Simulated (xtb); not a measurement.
**C3H3BrClO− (SMILES C/C(Br)=C(\[O-])Cl): GFN0-xTB**

What is the vertical singlet–triplet gap of C3H3BrClO− at GFN0-xTB? 

The results are computed with xtb 6.7.1.

4 further runs of the same task are left out: 4 set aside as unsound or not needed.

### 1 The molecule

C3H3BrClO− has 9 atoms, charge -1, and is taken as a singlet. SMILES: `C/C(Br)=C(\[O-])Cl`. The coordinates come from a GFN2-xTB relaxation.

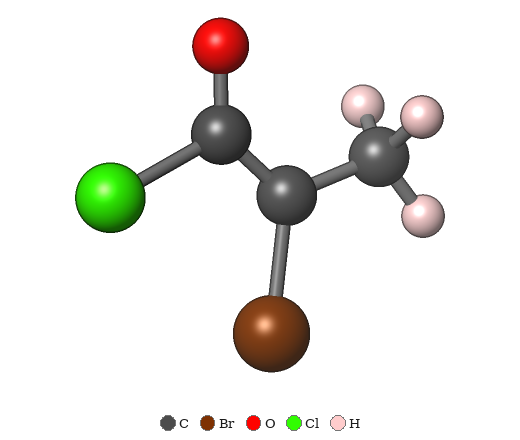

Viewed from a chosen angle; carbon dark grey, bromine brown, oxygen red, chlorine green, hydrogen pink.

### 2 Energy and gradient at GFN0-xTB

Contents of xtb.inp:

```
$chrg -1
$spin 0
$end
```

Contents of in.coord:

```
$coord angs
    -0.1909200    -1.0414400     0.6268300  C
    -0.2464400     0.3516800     0.0604200  C
    -1.6129800     1.4825200     0.7739100  Br
     0.6299200     0.7391800    -0.8816200  C
     1.5438000     0.1430200    -1.4272900  O
     0.3920800     2.5297300    -1.4590000  Cl
     0.7763400    -1.2321700     1.1017900  H
    -0.3165000    -1.7883000    -0.1628300  H
    -0.9753000    -1.1842300     1.3677900  H
$end
```

On the command line:

```sh
$ xtb --input xtb.inp --json --grad --gfn 0 -- in.coord > in.out
```

Log:

```text
* xtb version 6.7.1
[...]
          :  # basis functions                  42          :
[...]
          :  # electrons                        36          :
[...]
 Zeroth order Hamiltonian       ...        0 min,  0.000 sec ( 16.692%)
[...]
         ::                     SUMMARY                     ::
         :::::::::::::::::::::::::::::::::::::::::::::::::::::
         :: total energy             -20.658229663216 Eh    ::
         :: gradient norm              0.025187875429 Eh/a0 ::
         :: HOMO-LUMO gap              3.273023110234 eV    ::
         ::.................................................::
         :: H0 energy                -19.544310342710 Eh    ::
         :: repulsion energy           0.151223217164 Eh    ::
         :: electrostat energy        -1.249068132311 Eh    ::
         :: -> Gsolv                   0.000000000000 Eh    ::
         ::    -> Gsasa                0.000000000000 Eh    ::
         ::    -> Gshift               0.000000000000 Eh    ::
         :: dispersion energy         -0.003341645054 Eh    ::
         :: short-range corr.         -0.012732760306 Eh    ::
         :: add. restraining           0.000000000000 Eh    ::
         :: total charge              -1.000000000000 e     ::
         :::::::::::::::::::::::::::::::::::::::::::::::::::::
[...]
        18        2.0000           -0.3718406             -10.1183 (HOMO)
        19                         -0.2515592              -6.8453 (LUMO)
[...]
     #   Z          covCN         q      C6AA      α(0)
     1   6          3.805    -0.287    29.517     7.829
     2   6          2.903    -0.022    30.090     8.966
     3  35          1.123    -0.350   190.396    22.263
     4   6          2.770     0.433    20.865     7.457
     5   8          0.865    -0.663    27.634     7.054
     6  17          1.003    -0.311   107.046    15.816
     7   1          0.924     0.069     2.100     2.266
     8   1          0.924     0.069     2.094     2.263
     9   1          0.925     0.063     2.169     2.303
[...]
          | TOTAL ENERGY              -20.658229663216 Eh   |
          | GRADIENT NORM               0.025187875429 Eh/α |
          | HOMO-LUMO GAP               3.273023110234 eV   |
           -------------------------------------------------
[...]
```

Standard error:

```text
normal termination of xtb
```

Wall time 0.026 s (1 thread of Arm Neoverse V1, shared host).

### 3 The triplet at the same level

Contents of xtb.inp:

```
$chrg -1
$spin 2
$end
```

Contents of start.xyz:

```xyz
9

C     -0.190920    -1.041440     0.626830
C     -0.246440     0.351680     0.060420
Br    -1.612980     1.482520     0.773910
C      0.629920     0.739180    -0.881620
O      1.543800     0.143020    -1.427290
Cl     0.392080     2.529730    -1.459000
H      0.776340    -1.232170     1.101790
H     -0.316500    -1.788300    -0.162830
H     -0.975300    -1.184230     1.367790
```

On the command line:

```sh
$ xtb start.xyz --grad -I xtb.inp --gfn0 --parallel 1 > start.out
```

Log:

```text
* xtb version 6.7.1
[...]
[WARNING] Please study the warnings concerning your input carefully
-1- prog_main_parseArguments: The use of '--gfn0' is discouraged, please use '--gfn 0' next time
########################################################################
[...]
          :  # basis functions                  42          :
[...]
          :  # electrons                        36          :
[...]
 Zeroth order Hamiltonian       ...        0 min,  0.000 sec ( 16.234%)
[...]
         ::                     SUMMARY                     ::
         :::::::::::::::::::::::::::::::::::::::::::::::::::::
         :: total energy             -20.537948277363 Eh    ::
         :: gradient norm              0.120479881000 Eh/a0 ::
         :: HOMO-LUMO gap              0.823790045657 eV    ::
         ::.................................................::
         :: H0 energy                -19.424028956857 Eh    ::
         :: repulsion energy           0.151223217164 Eh    ::
         :: electrostat energy        -1.249068132311 Eh    ::
         :: -> Gsolv                   0.000000000000 Eh    ::
         ::    -> Gsasa                0.000000000000 Eh    ::
         ::    -> Gshift               0.000000000000 Eh    ::
         :: dispersion energy         -0.003341645054 Eh    ::
         :: short-range corr.         -0.012732760306 Eh    ::
         :: add. restraining           0.000000000000 Eh    ::
         :: total charge              -1.000000000000 e     ::
         :::::::::::::::::::::::::::::::::::::::::::::::::::::
[...]
        19        1.0000           -0.2515592              -6.8453 (HOMO)
        20        0.0000           -0.2212855              -6.0215 (LUMO)
[...]
     #   Z          covCN         q      C6AA      α(0)
     1   6          3.805    -0.287    29.517     7.829
     2   6          2.903    -0.022    30.090     8.966
     3  35          1.123    -0.350   190.396    22.263
     4   6          2.770     0.433    20.865     7.457
     5   8          0.865    -0.663    27.634     7.054
     6  17          1.003    -0.311   107.046    15.816
     7   1          0.924     0.069     2.100     2.266
     8   1          0.924     0.069     2.094     2.263
     9   1          0.925     0.063     2.169     2.303
[...]
          | TOTAL ENERGY              -20.537948277363 Eh   |
          | GRADIENT NORM               0.120479881000 Eh/α |
          | HOMO-LUMO GAP               0.823790045657 eV   |
           -------------------------------------------------
[...]
```

Standard error:

```text
normal termination of xtb
```

Wall time 0.026 s (1 thread of Arm Neoverse V1, shared host).

### 4 Outcome

At GFN0-xTB:

| quantity | value |
| --- | --- |
| singlet: total energy | -20.65823 Eh |
| singlet: HOMO energy | -10.12 eV |
| singlet: LUMO energy | -6.85 eV |
| singlet: HOMO–LUMO gap | 3.27 eV |
| singlet: dispersion energy | -8.77 kJ/mol |
| singlet: largest force on an atom | 0.794 eV/Å |
| singlet: mean polarisability (D4 model) | 76.2 bohr³ |
| triplet: total energy | -20.53795 Eh |
| triplet: HOMO energy (partly filled) | -6.85 eV |
| triplet: LUMO energy | -6.02 eV |
| triplet: dispersion energy | -8.77 kJ/mol |
| triplet: largest force on an atom | 4.411 eV/Å |
| triplet: mean polarisability (D4 model) | 76.2 bohr³ |
| vertical energy of the triplet above the singlet | 3.273 eV |

**Reading.** The method runs without spin polarisation, so open shells lack the exchange term that lowers high spin: such gaps come out too high and can have the wrong sign. The largest force (singlet) is 0.79 eV/Å: the shape isn't a stationary point for this species at this level. At this shape the triplet lies 3.27 eV (75 kcal/mol) above the singlet.
